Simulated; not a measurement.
Input file:

```
basis:
  gaussian:
    orbitals: def2-TZVPD
crystal:
  periodic: [false, false, false]
  atoms:
    - {symbol: C, position_ang: [-0.672105, 1.370528, 1.558962]}
    - {symbol: Ge, position_ang: [0.923152, 0.412280, 0.989758]}
    - {symbol: O, position_ang: [2.265480, 1.554592, 1.305664]}
    - {symbol: S, position_ang: [0.853269, -0.143999, -1.188682]}
    - {symbol: H, position_ang: [-0.589441, 1.632069, 2.624472]}
    - {symbol: H, position_ang: [-0.770975, 2.296492, 0.973943]}
    - {symbol: H, position_ang: [-1.563992, 0.747152, 1.403122]}
    - {symbol: H, position_ang: [1.161091, -0.932945, 1.711451]}
    - {symbol: H, position_ang: [3.105184, 1.246419, 0.939133]}
    - {symbol: H, position_ang: [0.535225, 1.107704, -1.594627]}
hamiltonian:
  xc: pbe0
output: {forces: true, orbitals: {seedname: orbitals}}
```

Run with:

```sh
dft run input.yaml --threads 2 --pin off --max-ram 4350MiB --events-out events.jsonl --progress --plain --runs-dir runs
```

Geometry: B3LYP-D3(BJ)/def2-SVP.

Computed with an electronic-structure code, isolated molecule in a Gaussian basis; Kohn-Sham density functional theory, functional PBE0.

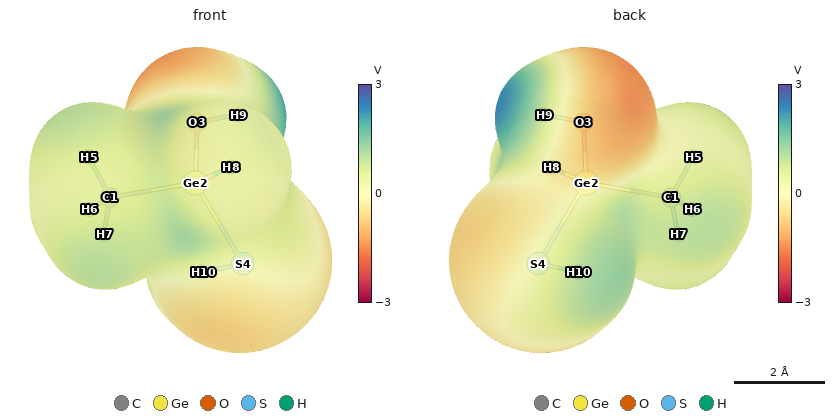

CH₆GeOS. The electrostatic potential painted on the density surface at 0.002 e/bohr³, seen from the front and from behind; the colour scale runs from red (negative) to blue (positive).

### Describe the electrostatic potential map.

The most negative region (about −1.5 V) lies over O3, the most positive (about +2.2 V) over H9. O3 is a likely acceptor of a hydrogen bond.

### What dipole moment does the calculation give?

Its dipole moment is 0.80 D.

Timing: the run behind this (10 atoms in its input) took 11 s of wall time on 2 threads of Arm Neoverse V1. The host was shared with other jobs. The program was a development build.
